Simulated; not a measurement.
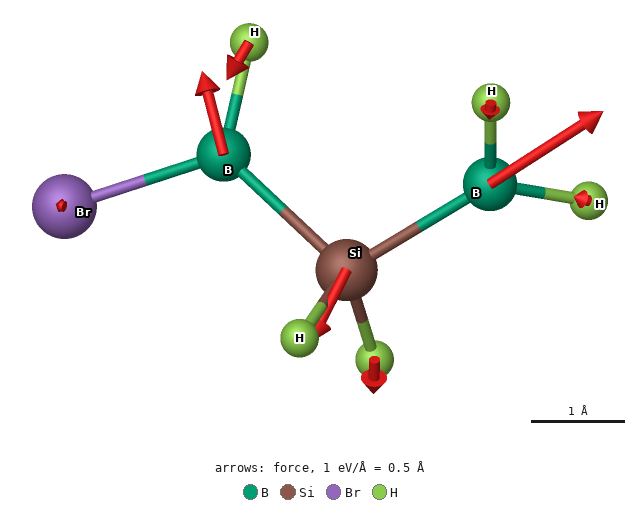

Starting geometry of B₂SiH₅Br with the computed forces as red arrows. The picture is a ball-and-stick view, seen at a tilt.

The run was meant to prepare an end point of a later path (torsion) calculation, from a guessed geometry; whether the relaxed structure still is that end point isn't judged here.

These are results of RKS B3LYP-D4/def2-SVP, not measurements. Settings: no spin polarisation; force threshold 0.015 eV/Å; at most 40 steps.

**Is this structure relaxed? If not, where do the atoms go?**

It isn't relaxed: the largest force vector, on a B atom, is 3.03 eV/Å. The final displacements have little in common with the starting forces (cosine between the two patterns 0.09). After 26 accepted moves (30 points after the start) the energy has fallen by 39.8 kJ/mol. Largest force component: 2.3 eV/Å at the start, 0.014 eV/Å at the end. The line search rejected the trial steps at points 4, 14, 20, 25 of the run, counted from 0. The atom that moves furthest after the best rigid fit is the Br atom (1.99 Å). By element the largest moves are Br 1.99 Å, H 1.52 Å, Si 0.30 Å, B 0.25 Å. Some distances before and after: B–Si 1.877 → 2.015 Å, B–Si 1.936 → 2.024 Å, H–Si 1.449 → 1.494 Å, B–H 1.248 → 1.204 Å. Bond angles that change, for instance: B–Si–B 109.4° → 101.6°, Si–B–H 119.4° → 124.2°, B–Si–H 108.8° → 112.5°. Among other motions, groups turn about B–Si by about 95°, B–Si by about 25°. The run took 68 s on 2 threads of AMD EPYC 7B13 (Zen 3), with other jobs on the host, peak memory 0.25 GiB.
